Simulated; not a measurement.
# Electron–phonon scattering in HfRe2 in the C11b ordering, part 2 of 4

Each step names its level of theory.

So far. Step 2 (Rough relaxation): The largest force is now 0.044 eV/Å and the largest stress component 0.45 GPa. Step 3 (Relaxing cell and atoms): The largest force is now 0.0014 eV/Å and the largest stress component 0.031 GPa.

The structure was built from a prototype and need not be the compound's stable phase.

**4. Relaxing tightly for phonons**

Level of this step: DFT PBE, scalar-relativistic, plane waves, PAW.

Residual forces and stress shift phonon frequencies, so the cell is relaxed again, with tight thresholds and the mesh and smearing of this input.

File input.yaml:

```yaml
crystal:
  lattice:
    - [3.2077238242, 0.0, 0.0]
    - [0.0, 3.2077238242, 0.0]
    - [1.6038619121, 1.6038619121, 4.8866596412]
  atoms:
    - { symbol: Hf, position: [0.0, 0.0, 0.0] }
    - { symbol: Re, position: [0.6735493728, 0.6735493728, 0.6529012544] }
    - { symbol: Re, position: [0.3264506272, 0.3264506272, 0.3470987456] }
kpoints:
  mp_grid: { grid: [10, 10, 10] }
hamiltonian:
  xc: pbe
scf:
  occupations: { method: methfessel_paxton, width: 0.2 }
output:
  forces: true
  stress: true
  eigenvalues: true
relax:
  adjacent_minimum: "off"
  f_tol: 0.001
  max_steps: 60
  cell: { stress_tol: 0.01 }
```

Started as:

```console
> dft run input.yaml --threads 4 --pin off --max-ram 8192MiB --backend cpu --events-out ev --progress --plain --runs-dir out
```

Numbers of over 12 decimals in the logs are rounded to 6 here.

The log of the run:

```text
[the first part of the log is left out]
  E_vxc        = -873.936022  (∫ρ·V_xc dr)
  E_paw        = -24247.455166  (= ΣΔE_a)
  E_vpaw       = 1131.896379  (= ΣTr[D̂ρ^β])
  E_aug_tail   = -0.000153  (compensation charges beyond the density's cutoff)
  E_ewald      = -8826.109688
  E_smearing   = 0.002581  (= −TS)
  E_closure    = -0.000000  (closes the sum)
  Σ components = -37458.004261   (vs F -37458.004261, Δ=0.00e0)
--- Forces (eV/Å), atoms counted from 1 ---
  atom   1  Hf     0.00000000     0.00000000     0.00000000
[...]
0.000000      -0.001247       0.000000
        0.000000       0.000000      -0.000467
  P = ⅓ Tr σ = -0.0010 GPa (-0.010 kbar)
--- Band table (eV; the first three rows and the last of 102) ---
[...]
--- Relaxed structure (3 steps of the walk, 2 accepted, 1 SCFs on fresh bases) ---
[...]
cell:  # Å, volume = 50.2790 Å³
    - [3.207791, 0.0, 0.0]
    - [0.0, 3.207791, 0.0]
    - [1.603896, 1.603896, 4.886231]
  atoms:
    - { symbol: Hf, position: [0.0, 0, 0.0] }
    - { symbol: Re, position: [0.673546, 0.673546, 0.652908] }
    - { symbol: Re, position: [0.326454, 0.326454, 0.347092] }
```

Wall time 9.7 s (4 threads of Arm Neoverse V2, shared host); peak memory 0.47 GiB.

Little changed from the start: no atom moved by 0.005 Å and no cell edge by 0.1 %.

Numbers from this step:

- pressure: -9.87e-4 GPa

The largest force is now 7.3e-5 eV/Å and the largest stress component 0.0012 GPa, small enough for phonons.

**5. Lattice stability: q 2×2×2, k 6×6×6**

Before any scattering is computed, the phonons show whether the structure is a minimum.

File input.yaml:

```yaml
crystal:
  lattice:
    - [3.2077913271, 0.0, 0.0]
    - [0.0, 3.2077913271, 0.0]
    - [1.6038956636, 1.6038956636, 4.8862313933]
  atoms:
    - { symbol: Hf, position: [0.0, 0.0, 0.0] }
    - { symbol: Re, position: [0.6735459287, 0.6735459287, 0.6529081425] }
    - { symbol: Re, position: [0.3264540713, 0.3264540713, 0.3470918575] }
kpoints:
  mp_grid: { grid: [6, 6, 6] }
hamiltonian:
  xc: pbe
scf:
  occupations: { method: methfessel_paxton, width: 0.2 }
output:
  eigenvalues: true
phonons:
  method: dfpt
  qmesh: [2, 2, 2]
  temperatures: { t_max: 1000, t_step: 50 }
  qpath:
    path:
      - [[0.0, 0.0, 0.0], [0.5, 0.5, 0.5], [0.5, 0.5, 0.75], [0.5, 0.0, 0.5], [0.0, 0.0, 0.0], [0.0, 0.0, 0.5], [0.44612663, 0.0, 0.72306331]]
      - [[0.55387337, 0.0, 0.27693669], [0.0, 0.0, 0.0]]
      - [[0.5, 0.5, 0.5], [0.55387337, 0.44612663, 0.5]]
      - [[0.44612663, 0.44612663, 0.94612663], [0.0, 0.0, 0.5]]
    npoints: 10
```

The log of the run:

```text
Warning: phonons: the dynamical matrix that this run interpolates holds no multipole term above the dipole-dipole one, and a site of this crystal is no centre of inversion, so its interpolated transverse optical and acoustic branches and sound speeds can stay off near Gamma, and the density of states and the thermodynamics with them. What a run solves at a wave vector of phonons.qpoints, Gamma apart, where the deck admits one, is free of this, and under fd what a larger phonons.supercell samples
[...]
Crystal: 3 atoms, lattice volume = 50.279 Å³
Basis set: ecut = 420 eV, 965 PW (Γ), exchange–correlation on 80×80×80 points (8 copies of the dense FFT grid, shifted against one another)
Bands: 34, of which v1, the nominal top of the filled ones, is band 28 counted from 1 (27 counted from 0)
Symmetry: 16 space group operations
k-points: 30 of 216
[...]
SCF iter   1: F=—  HF=-37458.019820 eV  |F-HF|=—  |Δ(HF+E_count)|=         —  Δρ=4.99e-3  dr2=6.36e-3  ethr=1.77e-3  ⟨swp⟩=4.8  Hψ=3317  notcnv=0
[...]
SCF iter  10: F=-37458.021121 eV  HF=-37458.021121 eV  |F-HF|=1.46e-11  |Δ(HF+E_count)|=  8.73e-11  S|Δr|=    0.00e0  Δρ=5.97e-8  dr2=9.69e-13  ethr=1.00e-12  ⟨swp⟩=7.1  Hψ=4852  notcnv=0
SCF 1 converged in 10 iterations: F = -37458.021121 eV  dr2 = 9.69e-13
[...]
SCF iter   1: F=—  HF=-37458.021120 eV  |F-HF|=—  |Δ(HF+E_count)|=         —  Δρ=2.33e-7  dr2=1.71e-11  ethr=1.26e-8  ⟨swp⟩=3.8  Hψ=6504  notcnv=0
eigensolver tolerance schedule: the retry pair's looser diagonalisation over-reported the residual by 410971.86 of it (diagonalisation noise at an unbounded share of the residual, at the tolerance the schedule requests for it); recorded, not acted on — ethr = c·dr2/N_el stays at c = 1.0e-1
[...]
SCF iter   2: F=—  HF=-37458.021121 eV  |F-HF|=—  |Δ(HF+E_count)|=   1.10e-6  S|Δr|=    0.00e0  Δρ=1.20e-7  dr2=4.31e-12  ethr=1.00e-12  ⟨swp⟩=3.7  Hψ=4963  notcnv=0
SCF iter   3: F=-37458.021121 eV  HF=-37458.021121 eV  |F-HF|=7.28e-12  |Δ(HF+E_count)|=    0.00e0  S|Δr|=    0.00e0  Δρ=8.63e-8  dr2=2.59e-12  ethr=1.00e-12  ⟨swp⟩=2.0  Hψ=2305  notcnv=0
SCF 2 converged in 3 iterations: F = -37458.021121 eV  dr2 = 2.59e-12
phonons: the bands overlap, so this run is a metal and interpolates without the dipole-dipole term. If the crystal is really an insulator or semiconductor, its LO-TO splitting is missing
NSCF: frozen V_eff on 30 k-points
[...]
DFPT response loops at q = (0, 0, 0) (fractional): preconditioner auto → Kerker (q_TF=auto, 2.778 Å⁻¹) (partly filled bands, converged f_vac=0.000); β = 1.00, the filter's whole step (`scf.mixing.beta` (0.50) is not read by the response loops under this deck's `scf.mixing.preconditioner`; to damp them name `kerker` or `kerker_dos`, under which they read `scf.mixing.beta`, and type it under 1.00, their step now; both keys bind the ground state too); Broyden in place of MSR1
[...]
SCF converged after 10 iterations
Stability not checked: this state was not tested for a lower state beside it, because cold or Methfessel-Paxton smearing, or corrected tetrahedra, fill the levels in a way that the test cannot read (fill_not_monotonic; see scf.lower_state_search)
Free energy (F): -37458.021121 eV
[...]
Internal energy: -37458.020564 eV  (E = F + TS)
E sigma→0 (E₀):  -37458.020982 eV
Entropy (-TS):   -0.000557 eV (-0.186 meV/atom)
Fermi energy:    23.285361 eV
[...]
--- Band table (eV; the first three rows and the last of 30) ---
  k-point 0: bands = [... 24 lower, 21.4226, 21.4226, 21.4578, 23.2780, 23.2780, 24.9821, 25.3412, 25.4351, ... 2 higher]
  k-point 1: bands = [... 24 lower, 21.3893, 21.3893, 21.5231, 23.0015, 23.0015, 24.7558, 24.8621, 25.0657, ... 2 higher]
  k-point 2: bands = [... 24 lower, 21.3234, 21.3234, 21.6721, 22.6195, 22.6195, 24.1787, 24.3366, 24.7291, ... 2 higher]
  k-point 29: bands = [... 24 lower, 20.2840, 20.7736, 22.6094, 23.5248, 24.3310, 24.6962, 24.7115, 24.7498, ... 2 higher]
--- Phonons (Γ-DFPT): 4 representative perturbations + reference (Σ response iterations 12) ---
  ASR residual: 2.646e-5 → 0.000e0 eV/Å²; symmetrization residual: 4.355e-6 eV/Å²
  ASR residual per site (eV/Å²): 1.54e-5 2.65e-5 2.65e-5
  Γ frequencies (cm⁻¹): 0.00 0.00 0.00 127.29 127.29 147.83 147.83 187.78 192.46
--- Phonons (arbitrary-q DFPT): 4 irreducible q on the 2×2×2 mesh ---
  q = [0.0000, 0.0000, 0.0000] (star 1, of the zone-centre solve; hermiticity 5.25e-7, symmetrization 1.72e-10): -0.00 -0.00 0.00 127.29 127.29 147.83 147.83 187.78 192.46
  q = [0.0000, 0.0000, -0.5000] (star 1, 4 solved perturbations in 152 linear systems a pass and spin channel, the states on 46 of 216 k-point pairs; hermiticity 2.93e-5, symmetrization 1.31e-4): 89.76 89.76 95.24 95.24 111.13 150.84 151.98 151.98 158.23
  q = [0.0000, -0.5000, 0.0000] (star 4, 6 solved perturbations on 68 of 216 k-point pairs; hermiticity 1.73e-6, symmetrization 9.76e-11): 105.33 116.34 117.53 127.47 127.50 127.65 174.90 194.45 196.98
[...]
sum rule: each row above includes the acoustic sum rule's correction from the zone centre's row sums; it moved no ω² by more than (0.20 cm⁻¹)²
  mesh force constants: q→R imaginary residual 1.60e-17; ASR residual 2.646e-5 → 0.000e0 eV/Å²; symmetrization residual 2.309e-14 eV/Å²
  interpolated dispersion: 94 rows × 9 modes
  density of states and harmonic sums: on the 20×20×14 q-mesh, interpolated from the force constants of a 2×2×2 supercell (no non-analytic term)
  largest difference from the sums on the solved wave vectors: F 7.86e-2 eV, S 1.11e-4 and C_V 3.23e-5 eV/K
  zero-point energy: 0.078438 eV/cell   skipped modes (ω ≤ 0): 3   left out of the sums: 5.95e-5 of the cell's modes: C_V's classical limit lies that fraction below 3 k_B per atom; for a crystal, a wire or a layer, F and S can be off by more, and a phonons.interpolated_qmesh denser along its periods is the remedy for the sampling
```

It took 52 s on 4 threads; peak memory 0.77 GiB; 3.2 min of CPU time.

Reading the cycles: dr2 is the Hartree energy of the density residual (eV), the measure of convergence; HF is the Harris–Foulkes estimate of the energy, which meets the free energy F at convergence.

This step gave:

```yaml
zero_point_energy: 0.07844 eV/cell
share_of_imaginary_modes_in_the_plain_interpolation_between_solved_wavevectors: 0
highest_frequency_solved_or_plainly_interpolated: 200.5 cm⁻¹
debye_temperature_second_moment: 269 K
```

Solved on the 2×2×2 mesh alone; all other wavevectors are interpolated. The phonon branches at the labelled points (cm⁻¹):

| point | branch 1 | branch 2 | branch 3 | branch 4 | branch 5 | branch 6 | branch 7 | branch 8 | branch 9 |
| --- | --- | --- | --- | --- | --- | --- | --- | --- | --- |
| Γ | 0 | 0 | 0 | 127 | 127 | 148 | 148 | 188 | 192 |
| X | 117 | 124 | 131 | 145 | 149 | 162 | 167 | 192 | 200 |
| P | 122 | 122 | 126 | 145 | 157 | 157 | 164 | 197 | 197 |
| N | 105 | 116 | 118 | 128 | 128 | 128 | 175 | 194 | 197 |
| Γ | 0 | 0 | 0 | 127 | 127 | 148 | 148 | 188 | 192 |
| M | 90 | 90 | 95 | 95 | 111 | 151 | 152 | 152 | 158 |
| S | 104 | 109 | 116 | 123 | 129 | 139 | 174 | 193 | 194 |
| jump to S0 | 104 | 109 | 116 | 123 | 129 | 139 | 174 | 193 | 194 |
| Γ | 0 | 0 | 0 | 127 | 127 | 148 | 148 | 188 | 192 |
| jump to X | 117 | 124 | 131 | 145 | 149 | 162 | 167 | 192 | 200 |
| R | 118 | 125 | 130 | 143 | 147 | 154 | 173 | 191 | 200 |
| jump to G | 118 | 125 | 130 | 143 | 147 | 154 | 173 | 191 | 200 |
| M | 90 | 90 | 95 | 95 | 111 | 151 | 152 | 152 | 158 |

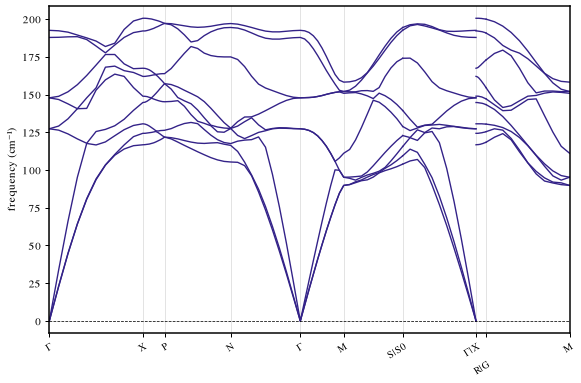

Phonon branches along the path.

Lowest modes at the softest wavevector of the mesh. Modes at q = (0.000, 0.000, 0.500), with each element's share of the kinetic energy:

| mode | frequency (cm⁻¹) | Hf % | Re % |
| --- | --- | --- | --- |
| 1 | 89.8 | 0 | 100 |
| 2 | 89.8 | 0 | 100 |
| 3 | 95.2 | 71 | 29 |
| 4 | 95.2 | 71 | 29 |
| 5 | 111.1 | 0 | 100 |
| 6 | 150.8 | 100 | 0 |

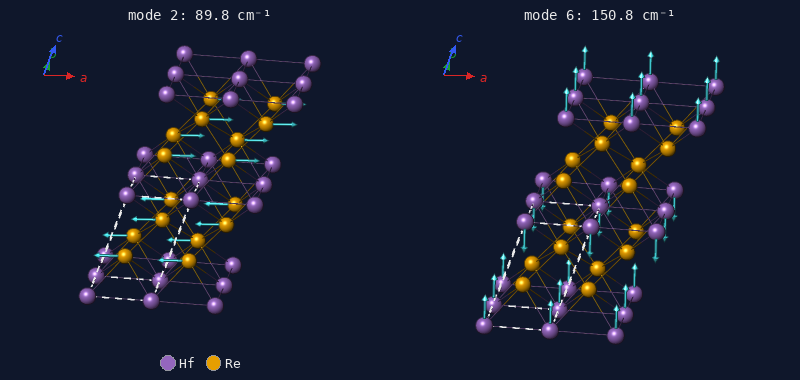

Displacement patterns of modes 2 and 6 at q = (0.000, 0.000, 0.500); arrows are exaggerated. 2×2×2 cells are drawn. The axes are those of the cell as run, not the conventional ones. Some periodic images of atoms are drawn too.

Among the solved wavevectors the lowest mode, translations apart, is 89.8 cm⁻¹, so these are real on this k mesh.

**6. Resistivity: q 2×2×2, k 6×6×6, scattering 8×8×8**

A first run on coarse meshes.

Edit input.yaml of step 5 so:

```diff
@@ -28 +28,5 @@
     npoints: 10
+  electrical_resistivity:
+    mesh: [8, 8, 8]
+    temperatures: [20.0, 50.0, 77.0, 100.0, 150.0, 200.0, 300.0, 400.0, 600.0, 800.0]
+  electron_occupations: "off"
```

The log of the run:

```text
[...]
Crystal: 3 atoms, lattice volume = 50.279 Å³
Basis set: ecut = 420 eV, 965 PW (Γ), exchange–correlation on 80×80×80 points (8 copies of the dense FFT grid, shifted against one another)
Bands: 34, of which v1, the nominal top of the filled ones, is band 28 counted from 1 (27 counted from 0)
Symmetry: 16 space group operations
k-points: 30 of 216
[...]
SCF iter   1: F=—  HF=-37458.019820 eV  |F-HF|=—  |Δ(HF+E_count)|=         —  Δρ=4.99e-3  dr2=6.36e-3  ethr=1.77e-3  ⟨swp⟩=4.8  Hψ=3317  notcnv=0
[...]
SCF iter  10: F=-37458.021121 eV  HF=-37458.021121 eV  |F-HF|=1.46e-11  |Δ(HF+E_count)|=  8.73e-11  S|Δr|=    0.00e0  Δρ=5.97e-8  dr2=9.69e-13  ethr=1.00e-12  ⟨swp⟩=7.1  Hψ=4852  notcnv=0
SCF 1 converged in 10 iterations: F = -37458.021121 eV  dr2 = 9.69e-13
[...]
SCF iter   3: F=-37458.021121 eV  HF=-37458.021121 eV  |F-HF|=7.28e-12  |Δ(HF+E_count)|=    0.00e0  S|Δr|=    0.00e0  Δρ=8.63e-8  dr2=2.59e-12  ethr=1.00e-12  ⟨swp⟩=2.0  Hψ=2305  notcnv=0
SCF 2 converged in 3 iterations: F = -37458.021121 eV  dr2 = 2.59e-12
[...]
SCF iter   1: F=—  HF=-37458.019820 eV  |F-HF|=—  |Δ(HF+E_count)|=         —  Δρ=4.99e-3  dr2=6.36e-3  ethr=1.77e-3  ⟨swp⟩=4.8  Hψ=3317  notcnv=0
[...]
SCF iter  10: F=-37458.021121 eV  HF=-37458.021121 eV  |F-HF|=0.00e0  |Δ(HF+E_count)|=  8.73e-11  S|Δr|=    0.00e0  Δρ=5.96e-8  dr2=9.66e-13  ethr=1.00e-12  ⟨swp⟩=3.9  Hψ=2935  notcnv=0
SCF 3 converged in 10 iterations: F = -37458.021121 eV  dr2 = 9.66e-13
[...]
SCF converged after 10 iterations
[...]
Free energy (F): -37458.021121 eV
[...]
Internal energy: -37458.020564 eV  (E = F + TS)
E sigma→0 (E₀):  -37458.020982 eV
Entropy (-TS):   -0.000557 eV (-0.186 meV/atom)
Fermi energy:    23.285361 eV
[...]
--- Band table (eV; the first three rows and the last of 30) ---
  k-point 0: bands = [... 24 lower, 21.4226, 21.4226, 21.4578, 23.2780, 23.2780, 24.9821, 25.3412, 25.4351, ... 2 higher]
  k-point 1: bands = [... 24 lower, 21.3893, 21.3893, 21.5231, 23.0015, 23.0015, 24.7558, 24.8621, 25.0657, ... 2 higher]
  k-point 2: bands = [... 24 lower, 21.3234, 21.3234, 21.6721, 22.6195, 22.6195, 24.1787, 24.3366, 24.7291, ... 2 higher]
  k-point 29: bands = [... 24 lower, 20.2840, 20.7736, 22.6094, 23.5248, 24.3310, 24.6962, 24.7115, 24.7498, ... 2 higher]
[...]
ASR residual: 1.607e-5 → 0.000e0 eV/Å²; symmetrization residual: 2.768e-7 eV/Å²
  ASR residual per site (eV/Å²): 1.61e-5 6.78e-6 6.78e-6
  Γ frequencies (cm⁻¹): 0.00 0.00 0.00 127.29 127.29 147.83 147.83 187.78 192.45
--- Phonons (arbitrary-q DFPT): 4 irreducible q on the 2×2×2 mesh ---
[...]
interpolated dispersion: 94 rows × 9 modes
[...]
--- Electrical resistivity: potentials and phonons of a 2×2×2 supercell ---
  scattering by harmonic phonons alone, with no dipole-dipole term; scattering by other electrons, impurities, surfaces and spin disorder is left out, and so is spin–orbit coupling
  the resistivity is that of a variational response, whose dependence on the energy is improved iteratively
  at the Fermi level of each mesh (of a tensor a third of its trace):
           mesh   spin    states/(eV spin)  plasma energy (eV)         λ      λ_tr    ħω_log (meV)
          8×8×8                     2.0967              4.5869    1.0500    0.9333          18.325
          4×4×4                     0.7080              3.5580    0.2896    0.2942          16.670
  resistivity on the deck's mesh, µΩ·cm:
     T (K)       trace/3  mesh converged            xx            yy            zz    lowest order   relaxation time
     20.00     1.0729e-2              no     1.0294e-2     1.0294e-2     1.1598e-2       2.9439e-2         1.1674e-2
     50.00     7.4927e-1              no     7.1738e-1     7.1738e-1     8.1304e-1        1.2141e0         7.5818e-1
     77.00      2.5152e0              no      2.4058e0      2.4058e0      2.7341e0        3.2599e0          2.5337e0
    100.00      4.3085e0              no      4.1181e0      4.1181e0      4.6893e0        5.0903e0          4.3321e0
    150.00      8.1228e0              no      7.7548e0      7.7548e0      8.8588e0        8.9069e0          8.1534e0
    200.00      1.1626e1              no      1.1094e1      1.1094e1      1.2689e1        1.2514e1          1.1663e1
    300.00      1.8163e1              no      1.7336e1      1.7336e1      1.9816e1        1.9292e1          1.8215e1
    400.00      2.4172e1              no      2.3102e1      2.3102e1      2.6314e1        2.5659e1          2.4242e1
    600.00      3.5508e1              no      3.4017e1      3.4017e1      3.8488e1        3.7803e1          3.5609e1
    800.00      4.6257e1              no      4.4393e1      4.4393e1      4.9987e1        4.9871e1          4.6387e1
  mean free path at 20 K (of a tensor a third of its trace): 20668 nm by what each carries, 12765 by the Fermi surface alone
  Hall coefficient in a weak field at 20 K (a third of the trace): 4.048e-10 m³/C (how far it moves between the two finest meshes is not known); by each state's relaxation time: 3.619e-10 m³/C; by a constant relaxation time: 1.724e-10 m³/C
[...]
the resistivity times a path that all electrons share, by the Fermi surface of the deck's mesh alone (a third of the trace): 1.369e-15 Ω·m²
  not converged in the mesh (λ; λ_tr; the resistivity at 20 K by 41.34 %; the resistivity at 50 K by 115.28 %; the resistivity at 77 K by 129.11 %; the resistivity at 100 K by 128.61 %; the resistivity at 150 K by 127.69 %; the resistivity at 200 K by 122.21 %; the resistivity at 300 K by 118.31 %; the resistivity at 400 K by 118.38 %; the resistivity at 600 K by 119.09 %; the resistivity at 800 K by 122.46 %): betwe [...]
  vibrations of 8 cells: unjudged by the run; compare a larger repeat
  the changes of the potential over all sites missed a rigid shift's by 0.00 % (the site terms' by 0.02 %)
  between the force constants' wavevectors the phonons are obtained by Fourier interpolation alone: phonons.electron_occupations is off
```

It took 100 s on 4 threads; peak memory 0.89 GiB; 6.2 min of CPU time.

Numbers from this step:

| Property | Result |
| --- | --- |
| resistivity at 300 K | 18.16 μΩ cm, mean of the axes |
| coupling constant λ | 1.05 |
| density of states at the Fermi level | 2.097 states/eV a spin and cell |
| log mean phonon energy ħω_log | 18.32 meV |
| transport coupling constant λ_tr | 0.9656, 0.9656, 0.8686 (xx, yy, zz) |
| Drude plasma energy | 4.709, 4.709, 4.333 eV (xx, yy, zz) |
| resistivity times mean free path | 13.19, 13.19, 14.69 × 10⁻¹⁶ Ω m² (xx, yy, zz) |
| second-moment phonon energy ħω₂ | 19.12 meV, from the broadened α²F curve |

The Eliashberg function α²F has structure finer than the step of the table below, so its rows give means over 1 meV, whole bins alone (the curve runs from 0.097 to 24.8 meV). Peaks (meV: height): α²F 15.4: 1.24, 18.9: 1.02, 21.5: 3.77, 22.8: 2.78, 23.8: 2.93; α²F tr 14.9: 0.990, 18.6: 1.13, 21.5: 0.794, 23.0: 0.814, 24.2: 0.784.

Eliashberg function α²F against phonon energy; means over each step:

| phonon energy (meV) | α²F | α²F tr |
| --- | --- | --- |
| 2 | 9.2e-5 | 5.9e-5 |
| 3 | 4.1e-4 | 3.6e-4 |
| 4 | 0.00138 | 0.00138 |
| 5 | 0.00365 | 0.00371 |
| 6 | 0.00699 | 0.00646 |
| 7 | 0.0108 | 0.0108 |
| 8 | 0.0152 | 0.0165 |
| 9 | 0.0200 | 0.0251 |
| 10 | 0.0302 | 0.0428 |
| 11 | 0.0641 | 0.0916 |
| 12 | 0.116 | 0.160 |
| 13 | 0.261 | 0.387 |
| 14 | 0.324 | 0.522 |
| 15 | 0.811 | 0.906 |
| 16 | 0.669 | 0.693 |
| 17 | 0.463 | 0.607 |
| 18 | 0.780 | 0.741 |
| 19 | 0.761 | 0.860 |
| 20 | 0.340 | 0.540 |
| 21 | 1.62 | 0.620 |
| 22 | 1.02 | 0.629 |
| 23 | 1.63 | 0.654 |
| 24 | 0.888 | 0.606 |

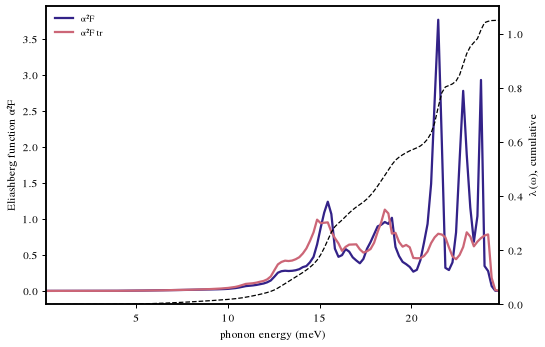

Eliashberg function α²F against phonon energy. The dashed line is the running λ.

Resistivity, by row:

| T (K) | ρ_xx (μΩ cm) | ρ_yy | ρ_zz | ρ by Ziman's lowest order, mean | ρ by relaxation times, mean | within 2 % of the coarser mesh |
| --- | --- | --- | --- | --- | --- | --- |
| 20 | 0.01029 | 0.01029 | 0.0116 | 0.02944 | 0.01167 | no |
| 50 | 0.7174 | 0.7174 | 0.813 | 1.214 | 0.7582 | no |
| 77 | 2.406 | 2.406 | 2.734 | 3.26 | 2.534 | no |
| 100 | 4.118 | 4.118 | 4.689 | 5.09 | 4.332 | no |
| 150 | 7.755 | 7.755 | 8.859 | 8.907 | 8.153 | no |
| 200 | 11.09 | 11.09 | 12.69 | 12.51 | 11.66 | no |
| 300 | 17.34 | 17.34 | 19.82 | 19.29 | 18.22 | no |
| 400 | 23.1 | 23.1 | 26.31 | 25.66 | 24.24 | no |
| 600 | 34.02 | 34.02 | 38.49 | 37.8 | 35.61 | no |
| 800 | 44.39 | 44.39 | 49.99 | 49.87 | 46.39 | no |

By its own test the run is not converged in the mesh. λ = 1.05 and 18.2 μΩ cm at 300 K. The run's own test puts 118 % between its two finest meshes on the component of the resistivity at 300 K that moves most, so it is not converged. By the run's own test λ moves by 72 % between its two finest scattering meshes.

[end of part 2 of 4]

[Logs are printed without paths, hosts, clocks, repeated set-up lines and the standing remarks that a program may print on its own settings, such as how far it seeks lower states.]

[Hosts, paths, dates, database ids (printed as entryN), source tags and the programs' standing remarks are cut or masked in the printed files.]
